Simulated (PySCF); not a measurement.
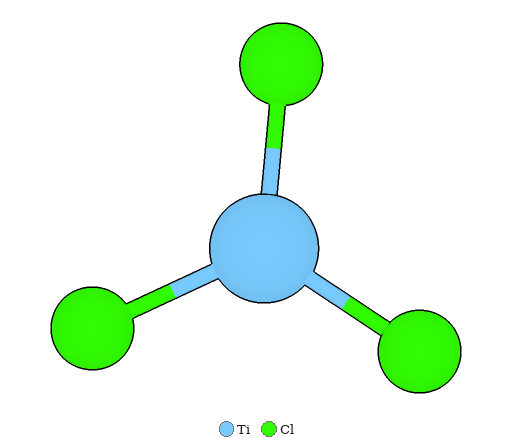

Rendered structure (ball-and-stick style). Every bond is drawn as one stick, whatever its order.

The species is neutral and a spin doublet. Computed geometry: PBE0-D3(BJ)/def2-SVP optimisation. No frequency run is at hand to confirm it as a minimum. Other spin states may lie lower.

**Give the formula.**

TiCl3, 4 atoms: 1 titanium and 3 chlorine.

**How many bonds of each kind are drawn?**

3 Cl–Ti.

**Give a SMILES string for it.**

[Cl][Ti]([Cl])[Cl]

Run time: the PBE0-D3(BJ)/def2-SVP geometry optimisation behind this (4 atoms in its input) took 32 s on one thread (processor not recorded).
